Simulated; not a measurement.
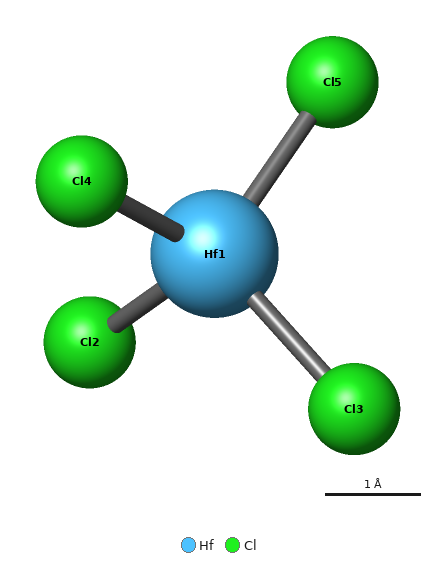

Fig. 1: The input geometry (ball-and-stick view, seen at a tilt; atoms are numbered from 1 in the order of the input). Sticks mark near contacts.

## Run report: HfCl$_{4}$, molecular dynamics (part 1 of 4)

HfCl$_{4}$, computed with RHF/def2-SVP.

It belongs to a series of runs on one base structure; here: dynamics from the start. Figures and captions count atoms from 1; the log counts them from 0 in places.

### What the program printed
```
Engine: dft, x86_64-unknown-linux-gnu
Functional definition: HF
  exchange = exact_x
  correlation = 0
1025 factors; integrals over basis functions are off by at most 2.4e-4 eV
mean field evaluation 1: about -51296.8085 eV, gradient 3.0e1 eV
mean field evaluation 2: about -51296.8988 eV, gradient 3.1e1 eV
mean field evaluation 4: about -51299.9332 eV, gradient 1.5e0 eV
mean field evaluation 8: about -51299.9586 eV, gradient 2.7e-1 eV
mean field -51299.95915695 eV, -1885.2387266568 hartree, gradient 2.3e-5 eV, S^2 0.000000; 0 other end points of the search recorded, 0 dependent functions left out
the calculation of the forces begins
reference -51299.95915695 eV, -1885.2387266568 hartree; 40, 40 occupied and 64, 64 virtual orbitals, 1025 factors
md step     0: t =     0.00 fs  T =   300.0 K  F+E_penalty+E_count = -51299.95915695 eV  E_kin = 0.116334 eV  conserved = -51299.84282295 eV  (36 SCF iters)
these checks for a lower state are left out or cut short: starts, cluster_reference, orbital_swaps, neighbouring_geometries, increment
1025 factors; integrals over basis functions are off by at most 2.5e-4 eV
mean field evaluation 16: about -51299.7985 eV, gradient 2.2e-2 eV
mean field -51299.95808175 eV, -1885.2386871439 hartree, gradient 2.4e-5 eV, S^2 0.000000; 0 other end points of the search recorded, 0 dependent functions left out
the calculation of the forces begins
reference -51299.95808175 eV, -1885.2386871439 hartree; 40, 40 occupied and 64, 64 virtual orbitals, 1025 factors
md step     1: t =     2.00 fs  T =   297.2 K  F+E_penalty+E_count = -51299.95808175 eV  E_kin = 0.115265 eV  conserved = -51299.84281920 eV  (35 SCF iters)
[... from here on the SCF iterations and repeated set-up lines of each step are left out, up to the last step ...]
md step     2: t =     4.00 fs  T =   289.2 K  F+E_penalty+E_count = -51299.95492860 eV  E_kin = 0.112155 eV  conserved = -51299.84280474 eV  (35 SCF iters)
md step     3: t =     6.00 fs  T =   276.7 K  F+E_penalty+E_count = -51299.94993160 eV  E_kin = 0.107292 eV  conserved = -51299.84278033 eV  (34 SCF iters)
md step     4: t =     8.00 fs  T =   260.8 K  F+E_penalty+E_count = -51299.94347756 eV  E_kin = 0.101139 eV  conserved = -51299.84274808 eV  (34 SCF iters)
md step     5: t =    10.00 fs  T =   243.1 K  F+E_penalty+E_count = -51299.93607156 eV  E_kin = 0.094277 eV  conserved = -51299.84271038 eV  (34 SCF iters)
md step     6: t =    12.00 fs  T =   225.3 K  F+E_penalty+E_count = -51299.92829282 eV  E_kin = 0.087352 eV  conserved = -51299.84267121 eV  (35 SCF iters)
md step     7: t =    14.00 fs  T =   208.9 K  F+E_penalty+E_count = -51299.92073977 eV  E_kin = 0.081009 eV  conserved = -51299.84263400 eV  (36 SCF iters)
md step     8: t =    16.00 fs  T =   195.6 K  F+E_penalty+E_count = -51299.91397594 eV  E_kin = 0.075843 eV  conserved = -51299.84260252 eV  (37 SCF iters)
md step     9: t =    18.00 fs  T =   186.6 K  F+E_penalty+E_count = -51299.90847731 eV  E_kin = 0.072360 eV  conserved = -51299.84258027 eV  (37 SCF iters)
md step    10: t =    20.00 fs  T =   183.0 K  F+E_penalty+E_count = -51299.90458684 eV  E_kin = 0.070947 eV  conserved = -51299.84256954 eV  (37 SCF iters)
md step    11: t =    22.00 fs  T =   185.3 K  F+E_penalty+E_count = -51299.90248089 eV  E_kin = 0.071853 eV  conserved = -51299.84257148 eV  (37 SCF iters)
md step    12: t =    24.00 fs  T =   193.8 K  F+E_penalty+E_count = -51299.90214894 eV  E_kin = 0.075170 eV  conserved = -51299.84258579 eV  (37 SCF iters)
md step    13: t =    26.00 fs  T =   208.4 K  F+E_penalty+E_count = -51299.90338878 eV  E_kin = 0.080819 eV  conserved = -51299.84261082 eV  (35 SCF iters)
md step    14: t =    28.00 fs  T =   228.3 K  F+E_penalty+E_count = -51299.90581785 eV  E_kin = 0.088544 eV  conserved = -51299.84264363 eV  (36 SCF iters)
md step    15: t =    30.00 fs  T =   252.5 K  F+E_penalty+E_count = -51299.90890083 eV  E_kin = 0.097898 eV  conserved = -51299.84268041 eV  (35 SCF iters)
md step    16: t =    32.00 fs  T =   279.2 K  F+E_penalty+E_count = -51299.91199226 eV  E_kin = 0.108251 eV  conserved = -51299.84271692 eV  (35 SCF iters)
md step    17: t =    34.00 fs  T =   306.4 K  F+E_penalty+E_count = -51299.91439155 eV  E_kin = 0.118815 eV  conserved = -51299.84274889 eV  (35 SCF iters)
md step    18: t =    36.00 fs  T =   331.9 K  F+E_penalty+E_count = -51299.91540738 eV  E_kin = 0.128691 eV  conserved = -51299.84277309 eV  (35 SCF iters)
md step    19: t =    38.00 fs  T =   353.2 K  F+E_penalty+E_count = -51299.91442289 eV  E_kin = 0.136954 eV  conserved = -51299.84278637 eV  (35 SCF iters)
md step    20: t =    40.00 fs  T =   368.1 K  F+E_penalty+E_count = -51299.91095944 eV  E_kin = 0.142756 eV  conserved = -51299.84278714 eV  (36 SCF iters)
md step    21: t =    42.00 fs  T =   375.1 K  F+E_penalty+E_count = -51299.90472697 eV  E_kin = 0.145441 eV  conserved = -51299.84277478 eV  (35 SCF iters)
md step    22: t =    44.00 fs  T =   373.0 K  F+E_penalty+E_count = -51299.89565667 eV  E_kin = 0.144647 eV  conserved = -51299.84274952 eV  (35 SCF iters)
md step    23: t =    46.00 fs  T =   362.0 K  F+E_penalty+E_count = -51299.88391209 eV  E_kin = 0.140362 eV  conserved = -51299.84271300 eV  (35 SCF iters)
md step    24: t =    48.00 fs  T =   342.8 K  F+E_penalty+E_count = -51299.86987581 eV  E_kin = 0.132934 eV  conserved = -51299.84266752 eV  (35 SCF iters)
md step    25: t =    50.00 fs  T =   317.2 K  F+E_penalty+E_count = -51299.85411541 eV  E_kin = 0.123010 eV  conserved = -51299.84261518 eV  (35 SCF iters)
md step    26: t =    52.00 fs  T =   287.4 K  F+E_penalty+E_count = -51299.83733673 eV  E_kin = 0.111452 eV  conserved = -51299.84255940 eV  (35 SCF iters)
md step    27: t =    54.00 fs  T =   255.9 K  F+E_penalty+E_count = -51299.82032539 eV  E_kin = 0.099223 eV  conserved = -51299.84250323 eV  (35 SCF iters)
md step    28: t =    56.00 fs  T =   225.1 K  F+E_penalty+E_count = -51299.80388906 eV  E_kin = 0.087293 eV  conserved = -51299.84245047 eV  (35 SCF iters)
md step    29: t =    58.00 fs  T =   197.4 K  F+E_penalty+E_count = -51299.78880028 eV  E_kin = 0.076566 eV  conserved = -51299.84240451 eV  (36 SCF iters)
md step    30: t =    60.00 fs  T =   174.9 K  F+E_penalty+E_count = -51299.77574601 eV  E_kin = 0.067839 eV  conserved = -51299.84236849 eV  (37 SCF iters)
md step    31: t =    62.00 fs  T =   159.3 K  F+E_penalty+E_count = -51299.76528395 eV  E_kin = 0.061789 eV  conserved = -51299.84234561 eV  (37 SCF iters)
md step    32: t =    64.00 fs  T =   152.1 K  F+E_penalty+E_count = -51299.75780305 eV  E_kin = 0.058966 eV  conserved = -51299.84233783 eV  (37 SCF iters)
md step    33: t =    66.00 fs  T =   154.2 K  F+E_penalty+E_count = -51299.75349088 eV  E_kin = 0.059803 eV  conserved = -51299.84234633 eV  (37 SCF iters)
md step    34: t =    68.00 fs  T =   166.6 K  F+E_penalty+E_count = -51299.75230420 eV  E_kin = 0.064592 eV  conserved = -51299.84237111 eV  (36 SCF iters)
md step    35: t =    70.00 fs  T =   189.4 K  F+E_penalty+E_count = -51299.75394416 eV  E_kin = 0.073457 eV  conserved = -51299.84241099 eV  (36 SCF iters)
md step    36: t =    72.00 fs  T =   222.5 K  F+E_penalty+E_count = -51299.75783753 eV  E_kin = 0.086284 eV  conserved = -51299.84246337 eV  (36 SCF iters)
md step    37: t =    74.00 fs  T =   264.6 K  F+E_penalty+E_count = -51299.76312934 eV  E_kin = 0.102620 eV  conserved = -51299.84252436 eV  (36 SCF iters)
md step    38: t =    76.00 fs  T =   313.5 K  F+E_penalty+E_count = -51299.76869436 eV  E_kin = 0.121557 eV  conserved = -51299.84258885 eV  (36 SCF iters)
md step    39: t =    78.00 fs  T =   365.3 K  F+E_penalty+E_count = -51299.77317948 eV  E_kin = 0.141638 eV  conserved = -51299.84265100 eV  (36 SCF iters)
md step    40: t =    80.00 fs  T =   414.8 K  F+E_penalty+E_count = -51299.77508749 eV  E_kin = 0.160845 eV  conserved = -51299.84270307 eV  (36 SCF iters)
md step    41: t =    82.00 fs  T =   455.8 K  F+E_penalty+E_count = -51299.77291666 eV  E_kin = 0.176741 eV  conserved = -51299.84273732 eV  (35 SCF iters)
md step    42: t =    84.00 fs  T =   481.7 K  F+E_penalty+E_count = -51299.76534948 eV  E_kin = 0.186811 eV  conserved = -51299.84274509 eV  (35 SCF iters)
md step    43: t =    86.00 fs  T =   487.3 K  F+E_penalty+E_count = -51299.75147831 eV  E_kin = 0.188975 eV  conserved = -51299.84271897 eV  (36 SCF iters)
md step    44: t =    88.00 fs  T =   469.7 K  F+E_penalty+E_count = -51299.73102332 eV  E_kin = 0.182123 eV  conserved = -51299.84265295 eV  (36 SCF iters)
md step    45: t =    90.00 fs  T =   429.3 K  F+E_penalty+E_count = -51299.70449319 eV  E_kin = 0.166481 eV  conserved = -51299.84254382 eV  (36 SCF iters)
md step    46: t =    92.00 fs  T =   370.4 K  F+E_penalty+E_count = -51299.67323873 eV  E_kin = 0.143646 eV  conserved = -51299.84239434 eV  (36 SCF iters)
md step    47: t =    94.00 fs  T =   299.8 K  F+E_penalty+E_count = -51299.63936838 eV  E_kin = 0.116275 eV  conserved = -51299.84221421 eV  (36 SCF iters)
md step    48: t =    96.00 fs  T =   225.8 K  F+E_penalty+E_count = -51299.60553499 eV  E_kin = 0.087576 eV  conserved = -51299.84202073 eV  (36 SCF iters)
md step    49: t =    98.00 fs  T =   156.8 K  F+E_penalty+E_count = -51299.57462992 eV  E_kin = 0.060798 eV  conserved = -51299.84183665 eV  (36 SCF iters)
md step    50: t =   100.00 fs  T =   100.2 K  F+E_penalty+E_count = -51299.54943952 eV  E_kin = 0.038863 eV  conserved = -51299.84168681 eV  (36 SCF iters)
md step    51: t =   102.00 fs  T =    62.4 K  F+E_penalty+E_count = -51299.53231432 eV  E_kin = 0.024206 eV  conserved = -51299.84159340 eV  (36 SCF iters)
md step    52: t =   104.00 fs  T =    48.4 K  F+E_penalty+E_count = -51299.52488997 eV  E_kin = 0.018762 eV  conserved = -51299.84157171 eV  (36 SCF iters)
md step    53: t =   106.00 fs  T =    61.9 K  F+E_penalty+E_count = -51299.52788022 eV  E_kin = 0.024011 eV  conserved = -51299.84162537 eV  (36 SCF iters)
md step    54: t =   108.00 fs  T =   105.7 K  F+E_penalty+E_count = -51299.54095745 eV  E_kin = 0.040984 eV  conserved = -51299.84174520 eV  (36 SCF iters)
md step    55: t =   110.00 fs  T =   180.9 K  F+E_penalty+E_count = -51299.56272658 eV  E_kin = 0.070139 eV  conserved = -51299.84190997 eV  (36 SCF iters)
md step    56: t =   112.00 fs  T =   286.3 K  F+E_penalty+E_count = -51299.59080481 eV  E_kin = 0.111026 eV  conserved = -51299.84208999 eV  (36 SCF iters)
md step    57: t =   114.00 fs  T =   417.1 K  F+E_penalty+E_count = -51299.62202301 eV  E_kin = 0.161732 eV  conserved = -51299.84225309 eV  (36 SCF iters)
md step    58: t =   116.00 fs  T =   562.8 K  F+E_penalty+E_count = -51299.65276316 eV  E_kin = 0.218257 eV  conserved = -51299.84237180 eV  (36 SCF iters)
md step    59: t =   118.00 fs  T =   707.1 K  F+E_penalty+E_count = -51299.67942661 eV  E_kin = 0.274183 eV  conserved = -51299.84242991 eV  (35 SCF iters)
md step    60: t =   120.00 fs  T =   828.4 K  F+E_penalty+E_count = -51299.69898040 eV  E_kin = 0.321246 eV  conserved = -51299.84242577 eV  (35 SCF iters)
md step    61: t =   122.00 fs  T =   905.6 K  F+E_penalty+E_count = -51299.70946592 eV  E_kin = 0.351184 eV  conserved = -51299.84237020 eV  (35 SCF iters)
md step    62: t =   124.00 fs  T =   924.4 K  F+E_penalty+E_count = -51299.71031675 eV  E_kin = 0.358468 eV  conserved = -51299.84228159 eV  (35 SCF iters)
md step    63: t =   126.00 fs  T =   883.2 K  F+E_penalty+E_count = -51299.70236475 eV  E_kin = 0.342482 eV  conserved = -51299.84217830 eV  (35 SCF iters)
md step    64: t =   128.00 fs  T =   793.5 K  F+E_penalty+E_count = -51299.68753681 eV  E_kin = 0.307719 eV  conserved = -51299.84207322 eV  (35 SCF iters)
md step    65: t =   130.00 fs  T =   675.2 K  F+E_penalty+E_count = -51299.66837166 eV  E_kin = 0.261828 eV  conserved = -51299.84197177 eV  (35 SCF iters)
md step    66: t =   132.00 fs  T =   548.9 K  F+E_penalty+E_count = -51299.64754041 eV  E_kin = 0.212847 eV  conserved = -51299.84187649 eV  (35 SCF iters)
md step    67: t =   134.00 fs  T =   431.0 K  F+E_penalty+E_count = -51299.62749115 eV  E_kin = 0.167135 eV  conserved = -51299.84178780 eV  (35 SCF iters)
md step    68: t =   136.00 fs  T =   331.7 K  F+E_penalty+E_count = -51299.61026020 eV  E_kin = 0.128634 eV  conserved = -51299.84170765 eV  (36 SCF iters)
md step    69: t =   138.00 fs  T =   255.7 K  F+E_penalty+E_count = -51299.59740831 eV  E_kin = 0.099145 eV  conserved = -51299.84163797 eV  (36 SCF iters)
md step    70: t =   140.00 fs  T =   203.7 K  F+E_penalty+E_count = -51299.59003416 eV  E_kin = 0.078995 eV  conserved = -51299.84158275 eV  (37 SCF iters)
md step    71: t =   142.00 fs  T =   174.6 K  F+E_penalty+E_count = -51299.58881089 eV  E_kin = 0.067690 eV  conserved = -51299.84154604 eV  (37 SCF iters)
md step    72: t =   144.00 fs  T =   165.9 K  F+E_penalty+E_count = -51299.59402380 eV  E_kin = 0.064341 eV  conserved = -51299.84153137 eV  (36 SCF iters)
md step    73: t =   146.00 fs  T =   175.1 K  F+E_penalty+E_count = -51299.60559794 eV  E_kin = 0.067891 eV  conserved = -51299.84154155 eV  (36 SCF iters)
md step    74: t =   148.00 fs  T =   199.0 K  F+E_penalty+E_count = -51299.62311511 eV  E_kin = 0.077171 eV  conserved = -51299.84157755 eV  (36 SCF iters)
md step    75: t =   150.00 fs  T =   234.3 K  F+E_penalty+E_count = -51299.64582926 eV  E_kin = 0.090875 eV  conserved = -51299.84163856 eV  (36 SCF iters)
md step    76: t =   152.00 fs  T =   277.2 K  F+E_penalty+E_count = -51299.67268975 eV  E_kin = 0.107504 eV  conserved = -51299.84172252 eV  (36 SCF iters)
md step    77: t =   154.00 fs  T =   323.2 K  F+E_penalty+E_count = -51299.70238135 eV  E_kin = 0.125345 eV  conserved = -51299.84182537 eV  (36 SCF iters)
md step    78: t =   156.00 fs  T =   367.5 K  F+E_penalty+E_count = -51299.73339239 eV  E_kin = 0.142507 eV  conserved = -51299.84194127 eV  (36 SCF iters)
md step    79: t =   158.00 fs  T =   405.1 K  F+E_penalty+E_count = -51299.76411590 eV  E_kin = 0.157071 eV  conserved = -51299.84206388 eV  (36 SCF iters)
md step    80: t =   160.00 fs  T =   431.5 K  F+E_penalty+E_count = -51299.79297747 eV  E_kin = 0.167318 eV  conserved = -51299.84218598 eV  (36 SCF iters)
md step    81: t =   162.00 fs  T =   443.5 K  F+E_penalty+E_count = -51299.81857936 eV  E_kin = 0.171995 eV  conserved = -51299.84230021 eV  (36 SCF iters)
md step    82: t =   164.00 fs  T =   439.8 K  F+E_penalty+E_count = -51299.83983774 eV  E_kin = 0.170537 eV  conserved = -51299.84239958 eV  (36 SCF iters)
md step    83: t =   166.00 fs  T =   420.7 K  F+E_penalty+E_count = -51299.85608810 eV  E_kin = 0.163157 eV  conserved = -51299.84247842 eV  (36 SCF iters)
md step    84: t =   168.00 fs  T =   388.8 K  F+E_penalty+E_count = -51299.86713697 eV  E_kin = 0.150767 eV  conserved = -51299.84253240 eV  (36 SCF iters)
md step    85: t =   170.00 fs  T =   347.5 K  F+E_penalty+E_count = -51299.87325288 eV  E_kin = 0.134771 eV  conserved = -51299.84255975 eV  (36 SCF iters)
md step    86: t =   172.00 fs  T =   301.2 K  F+E_penalty+E_count = -51299.87509904 eV  E_kin = 0.116783 eV  conserved = -51299.84256116 eV  (36 SCF iters)
md step    87: t =   174.00 fs  T =   253.7 K  F+E_penalty+E_count = -51299.87362682 eV  E_kin = 0.098373 eV  conserved = -51299.84254043 eV  (36 SCF iters)
md step    88: t =   176.00 fs  T =   208.6 K  F+E_penalty+E_count = -51299.86994877 eV  E_kin = 0.080883 eV  conserved = -51299.84250344 eV  (36 SCF iters)
md step    89: t =   178.00 fs  T =   168.5 K  F+E_penalty+E_count = -51299.86521300 eV  E_kin = 0.065341 eV  conserved = -51299.84245706 eV  (36 SCF iters)
md step    90: t =   180.00 fs  T =   135.2 K  F+E_penalty+E_count = -51299.86049469 eV  E_kin = 0.052439 eV  conserved = -51299.84240863 eV  (36 SCF iters)
md step    91: t =   182.00 fs  T =   109.8 K  F+E_penalty+E_count = -51299.85671155 eV  E_kin = 0.042574 eV  conserved = -51299.84236535 eV  (36 SCF iters)
md step    92: t =   184.00 fs  T =    92.6 K  F+E_penalty+E_count = -51299.85456600 eV  E_kin = 0.035894 eV  conserved = -51299.84233278 eV  (36 SCF iters)
md step    93: t =   186.00 fs  T =    83.4 K  F+E_penalty+E_count = -51299.85451448 eV  E_kin = 0.032357 eV  conserved = -51299.84231465 eV  (37 SCF iters)
md step    94: t =   188.00 fs  T =    81.9 K  F+E_penalty+E_count = -51299.85676039 eV  E_kin = 0.031774 eV  conserved = -51299.84231263 eV  (36 SCF iters)
md step    95: t =   190.00 fs  T =    87.3 K  F+E_penalty+E_count = -51299.86126668 eV  E_kin = 0.033848 eV  conserved = -51299.84232628 eV  (37 SCF iters)
md step    96: t =   192.00 fs  T =    98.5 K  F+E_penalty+E_count = -51299.86778469 eV  E_kin = 0.038195 eV  conserved = -51299.84235330 eV  (37 SCF iters)
md step    97: t =   194.00 fs  T =   114.4 K  F+E_penalty+E_count = -51299.87589542 eV  E_kin = 0.044365 eV  conserved = -51299.84239016 eV  (36 SCF iters)
md step    98: t =   196.00 fs  T =   133.7 K  F+E_penalty+E_count = -51299.88505855 eV  E_kin = 0.051860 eV  conserved = -51299.84243234 eV  (36 SCF iters)
md step    99: t =   198.00 fs  T =   155.1 K  F+E_penalty+E_count = -51299.89466678 eV  E_kin = 0.060151 eV  conserved = -51299.84247554 eV  (35 SCF iters)
md step   100: t =   200.00 fs  T =   177.2 K  F+E_penalty+E_count = -51299.90409963 eV  E_kin = 0.068696 eV  conserved = -51299.84251571 eV  (35 SCF iters)
md step   101: t =   202.00 fs  T =   198.5 K  F+E_penalty+E_count = -51299.91277375 eV  E_kin = 0.076972 eV  conserved = -51299.84254898 eV  (36 SCF iters)
```

Run time: the run behind this (5 atoms in its input) took 9.3 min on one thread of Intel Xeon Platinum 8488C (Sapphire Rapids), with a peak memory of 0.24 GiB. The command was `dft run input.yaml --threads 1 --pin off --max-ram 2048MiB --backend cpu --events-out ev --progress --plain --runs-dir out`. The host was shared, so the time is rough. The program was a development build.
